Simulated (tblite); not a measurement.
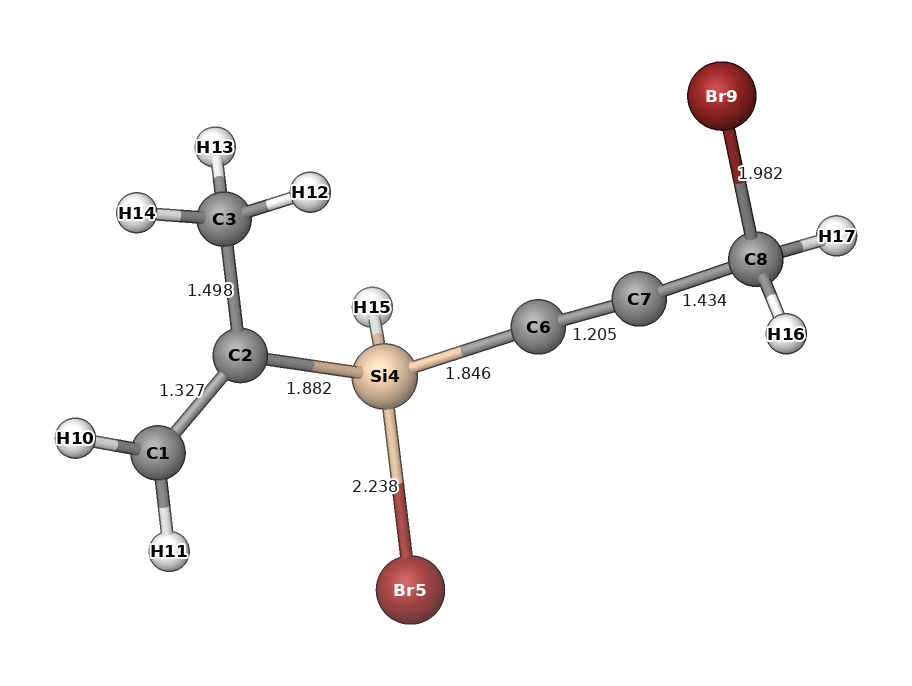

Bond lengths are marked in Å; every bond is drawn as one stick. The computed structure is the end point of a GFN2-xTB optimisation. A GFN2-xTB frequency run at this geometry shows a minimum.

### Which of the marked bonds are single, double, triple or aromatic?

C1–C2 double; C2–C3 single; C2–Si4 single; Si4–Br5 single; Si4–C6 single; C6–C7 triple; C7–C8 single; C8–Br9 single.

### Give the structure as SMILES.

C=C(C)[Si@H](Br)C#CCBr

The GFN2-xTB harmonic vibrations run behind this (17 atoms in its input) took 0.81 s (wall time) on one thread of Arm Neoverse V2, with a peak memory of 0.18 GiB. The host was shared with other jobs.
